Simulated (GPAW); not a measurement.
# Transmission: one Bi atom in a Zn chain

The transmission of one Bi atom in a Zn chain, at zero bias (PBE in GPAW, DZP basis). The grey steps count the channels that the perfect lead has open at each energy, the most that could pass. The atoms stand where they were built, without relaxation. Spin–orbit coupling is left out, which changes the bands of Bi strongly. Both spins are treated alike.

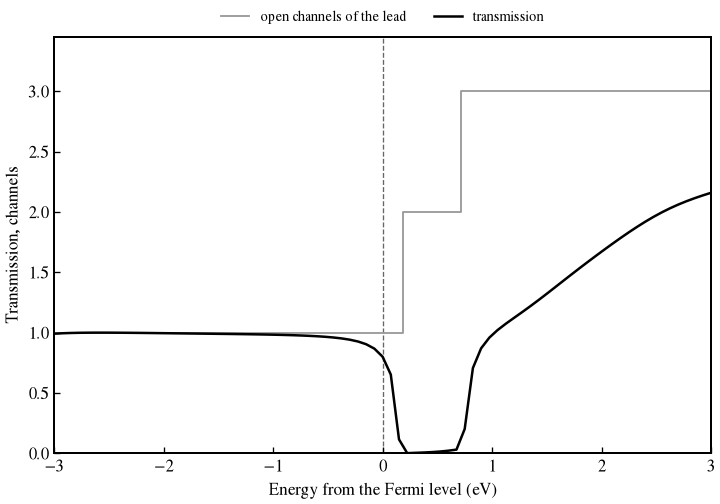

At the Fermi level the lead offers one channel for each spin, of which 0.800 gets through. That makes a conductance of 0.800 G₀ (G₀ = 2e²/h). From −3.0 to −0.4 eV over 95 % of what the lead offers passes. The leads are straight, evenly spaced chains, which a free chain of such atoms needn't be.

Values given without a source come from calculations.

Cost of the run (GPAW, transmission, PBE, LCAO, Zn12Bi, 13 atoms, k-mesh 1×1×3, basis dzp, transverse mesh 1×1): 1.8 min of wall time on 1 thread of Arm Neoverse N1, shared host.
